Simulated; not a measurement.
# MgB₂/PtO₂/TaC, plane by plane

A film of PtO₂ between MgB₂ and TaC, with empty space beyond the electrodes. The atoms were relaxed with PBE with D3(BJ) dispersion.

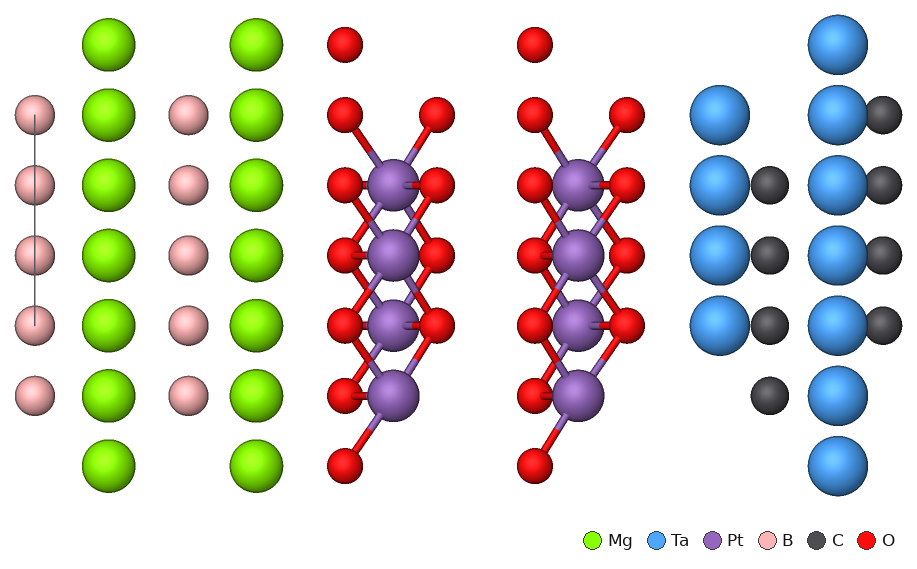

Left to right the picture shows four planes of MgB₂, six planes that each hold Pt or O, and four planes of TaC. From its first to its last plane the PtO₂ film measures 6.26 Å. Next to it the electrodes' nearest planes stand 1.97 Å away on the left and 2.07 Å on the right. To share one net in the plane, the materials are stretched (+) or compressed (−) along the interface: MgB₂ by +1.6 % and TaC by −1.5 %.

| plane | atoms | distance to the next (Å) |
| --- | --- | --- |
| 1 | 2 B | 1.64 |
| 2 | 1 Mg | 1.77 |
| 3 | 2 B | 1.51 |
| 4 | 1 Mg | 1.97 |
| 5 | 1 O | 1.07 |
| 6 | 1 Pt | 0.97 |
| 7 | 1 O | 2.18 |
| 8 | 1 O | 0.96 |
| 9 | 1 Pt | 1.08 |
| 10 | 1 O | 2.07 |
| 11 | 1 Ta | 1.11 |
| 12 | 1 C | 1.51 |
| 13 | 1 Ta | 1.00 |
| 14 | 1 C |  |

The run (relaxation of atoms, PBE+D3(BJ), MgTaB2PtCO2, 16 atoms, k-mesh 8×8×1, cutoff 420 eV) took 72 s on 4 threads of Arm Neoverse V1, shared host.
